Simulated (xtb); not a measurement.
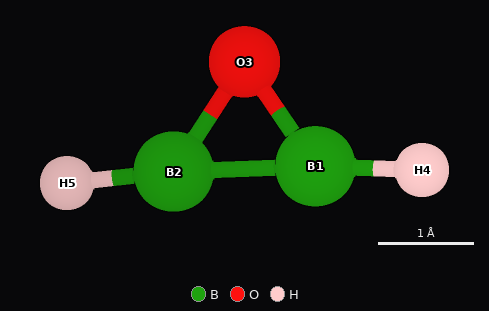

Figure 1. The input geometry (ball-and-stick view, seen at a tilt; atoms are numbered from 1 in the order of the input). Bond lengths as drawn: B–B 1.53 Å, B–H 1.16 Å and B–O 1.37 Å.

# B2H2O: energy and gradient calculation

System: B2H2O.
Method: GFN1-xTB (xtb 6.7.1).

The geometry was optimised with GFN2-xTB.

## Input (input.xyz)
```
5
B2H2O
B     -0.682616    -0.156783    -0.363703
B      0.620463     0.460298     0.159449
O      0.208481    -0.819496     0.445561
H     -1.681512    -0.551090    -0.796442
H      1.585184     0.993572     0.513634
```

Run on 1 thread of Intel Xeon (Granite Rapids), 64 GiB of memory available, shared host.

Command:
```bash
xtb input.xyz --gfn 1 --grad --json > out.txt 2> xtb.err
```

## What the program printed
```
* xtb version 6.7.1
   ID    Z sym.   atoms
    1    5 B      1, 2
    2    8 O      3
    3    1 H      4, 5

           -------------------------------------------------
          |                Calculation Setup                |
           -------------------------------------------------

          program call               : xtb input.xyz --gfn 1 --grad --json
          coordinate file            : input.xyz
          omp threads                :                     1

           -------------------------------------------------
          |                 G F N 1 - x T B                 |
           -------------------------------------------------

      * Hamiltonian:
        H0-scaling (s, p, d)           1.850000    2.250000    2.000000
        zeta-weighting                 0.000000
      * Dispersion:
        s8                             2.400000
        a1                             0.630000
        a2                             5.000000
        s9                             0.000000
      * Repulsion:
        kExp                           1.500000
        rExp                           1.000000
      * Coulomb:
        alpha                          2.000000
        third order                    atomic
        anisotropic                    false
      * Halogen bond correction:
        rad-scale                      1.300000
        damping                        0.440000

          ...................................................
          :                      SETUP                      :
          :.................................................:
          :  # basis functions                  16          :
          :  # atomic orbitals                  16          :
          :  # shells                           10          :
          :  # electrons                        14          :
          :  # halogen bonds                     0          :
          :  max. iterations                   250          :
          :  Hamiltonian                  GFN1-xTB          :
          :  restarted?                      false          :
          :  GBSA solvation                  false          :
          :  PC potential                    false          :
          :  electronic temp.          300.0000000     K    :
          :  accuracy                    1.0000000          :
          :  -> integral cutoff          0.2500000E+02      :
          :  -> integral neglect         0.1000000E-07      :
          :  -> SCF convergence          0.1000000E-05 Eh   :
          :  -> wf. convergence          0.2000000E-04 e    :
          :  Broyden damping             0.4000000          :
          :  net charge                          0          :
          :  unpaired electrons                  0          :
          ...................................................

 iter      E             dE          RMSdq      gap      omega  full diag
   1     -8.6023123 -0.860231E+01  0.908E+00    3.79       0.0  T
   2     -8.6516450 -0.493328E-01  0.527E+00    3.82       1.0  T
   3     -8.6533152 -0.167017E-02  0.143E+00    3.78       1.0  T
   4     -8.6534030 -0.878484E-04  0.196E-01    3.78       1.0  T
   5     -8.6534569 -0.538926E-04  0.174E-03    3.79      25.7  T
   6     -8.6534569 -0.103825E-07  0.336E-04    3.79     133.3  T
   7     -8.6534569  0.582748E-09  0.475E-04    3.79      94.2  T
   8     -8.6534570 -0.945494E-09  0.413E-06    3.79   10819.2  T
   9     -8.6534570 -0.763833E-13  0.126E-07    3.79  100000.0  T

   *** convergence criteria satisfied after 9 iterations ***

         #    Occupation            Energy/Eh            Energy/eV
      -------------------------------------------------------------
         1        2.0000           -0.7746496             -21.0793
         2        2.0000           -0.6079294             -16.5426
         3        2.0000           -0.6059388             -16.4884
         4        2.0000           -0.5576731             -15.1751
         5        2.0000           -0.5052728             -13.7492
         6        2.0000           -0.4942880             -13.4503
         7        2.0000           -0.4016676             -10.9299 (HOMO)
         8                         -0.2625013              -7.1430 (LUMO)
         9                         -0.1823300              -4.9615
        10                         -0.0851955              -2.3183
        11                         -0.0700166              -1.9052
        12                         -0.0495244              -1.3476
       ...                                ...                  ...
        16                          1.1813868              32.1472
      -------------------------------------------------------------
                  HL-Gap            0.1391662 Eh            3.7869 eV
             Fermi-level           -0.3320844 Eh           -9.0365 eV

 SCC (total)                   0 d,  0 h,  0 min,  0.002 sec
 SCC setup                      ...        0 min,  0.000 sec (  2.503%)
 Dispersion                     ...        0 min,  0.000 sec (  1.249%)
 classical contributions        ...        0 min,  0.000 sec (  0.484%)
 integral evaluation            ...        0 min,  0.000 sec ( 22.830%)
 iterations                     ...        0 min,  0.001 sec ( 34.085%)
 molecular gradient             ...        0 min,  0.001 sec ( 35.264%)
 printout                       ...        0 min,  0.000 sec (  3.282%)

         :::::::::::::::::::::::::::::::::::::::::::::::::::::
         ::                     SUMMARY                     ::
         :::::::::::::::::::::::::::::::::::::::::::::::::::::
         :: total energy              -8.557201960582 Eh    ::
         :: gradient norm              0.063502520817 Eh/a0 ::
         :: HOMO-LUMO gap              3.786905793627 eV    ::
         ::.................................................::
         :: SCC energy                -8.653456950118 Eh    ::
         :: -> electrostatic           0.034361555185 Eh    ::
         :: repulsion energy           0.096985084123 Eh    ::
         :: dispersion energy         -0.000730094587 Eh    ::
         :: halogen bond corr.         0.000000000000 Eh    ::
         :: add. restraining           0.000000000000 Eh    ::
         :: total charge              -0.000000000000 e     ::
         :::::::::::::::::::::::::::::::::::::::::::::::::::::

           -------------------------------------------------
          |                Property Printout                |
           -------------------------------------------------

    * Orbital Energies and Occupations

         #    Occupation            Energy/Eh            Energy/eV
      -------------------------------------------------------------
         1        2.0000           -0.7746496             -21.0793
         2        2.0000           -0.6079294             -16.5426
         3        2.0000           -0.6059388             -16.4884
         4        2.0000           -0.5576731             -15.1751
         5        2.0000           -0.5052728             -13.7492
         6        2.0000           -0.4942880             -13.4503
         7        2.0000           -0.4016676             -10.9299 (HOMO)
         8                         -0.2625013              -7.1430 (LUMO)
         9                         -0.1823300              -4.9615
        10                         -0.0851955              -2.3183
        11                         -0.0700166              -1.9052
        12                         -0.0495244              -1.3476
        13                          0.2291011               6.2342
        14                          0.2529810               6.8840
        15                          0.5170195              14.0688
        16                          1.1813868              32.1472
      -------------------------------------------------------------
                  HL-Gap            0.1391662 Eh            3.7869 eV
             Fermi-level           -0.3320844 Eh           -9.0365 eV

  Mulliken/CM5 charges         n(s)   n(p)   n(d)
     1B     0.28504  0.14376   0.981  1.734  0.000
     2B     0.28488  0.14363   0.981  1.734  0.000
     3O    -0.44755 -0.40116   1.717  4.731  0.000
     4H    -0.06121  0.05687   1.061  0.000  0.000
     5H    -0.06116  0.05691   1.061  0.000  0.000

Wiberg/Mayer (AO) data.
largest (>0.10) Wiberg bond orders for each atom

 ---------------------------------------------------------------------------
     #   Z sym  total        # sym  WBO       # sym  WBO       # sym  WBO
 ---------------------------------------------------------------------------
     1   5 B    3.123 --     3 O    1.130     2 B    1.005     4 H    0.955
     2   5 B    3.122 --     3 O    1.129     1 B    1.005     5 H    0.955
     3   8 O    2.280 --     1 B    1.130     2 B    1.129
     4   1 H    1.005 --     1 B    0.955
     5   1 H    1.005 --     2 B    0.955
 ---------------------------------------------------------------------------

Topologies differ in total number of bonds
Writing topology from bond orders to xtbtopo.mol

 dipole moment from electron density (au)
     X       Y       Z
  -0.1021   0.4137  -0.2332  total (Debye):    1.235

           -------------------------------------------------
          | TOTAL ENERGY               -8.557201960582 Eh   |
          | GRADIENT NORM               0.063502520817 Eh/α |
          | HOMO-LUMO GAP               3.786905793627 eV   |
           -------------------------------------------------

------------------------------------------------------------------------
------------------------------------------------------------------------
 total:
 *  cpu-time:     0 d,  0 h,  0 min,  0.005 sec
 * ratio c/w:     1.000 speedup
 SCF:
 *  cpu-time:     0 d,  0 h,  0 min,  0.002 sec
 * ratio c/w:     0.999 speedup
```

## Standard error
```
normal termination of xtb
```

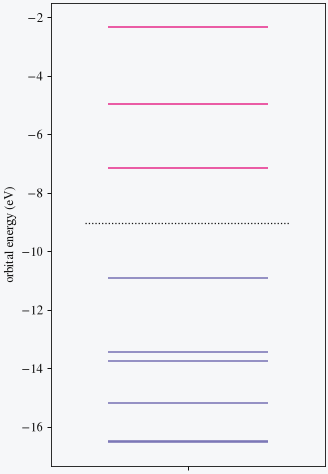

Figure 2. Orbital energies near the frontier; the dotted line parts filled from empty levels, and levels within 0.02 eV of each other stand side by side. Highest filled −10.93 eV, lowest empty −7.14 eV, 3.79 eV apart.

## Results in brief

```csv
quantity,value
outcome,converged
electrons treated,14
total energy,−8.557202 hartree
dispersion energy,−0.000730 hartree
basis functions,16
largest force,2.594 eV/Å
HOMO,−10.93 eV
LUMO,−7.14 eV
dipole moment,1.24 D
peak memory,0.068 GiB
```
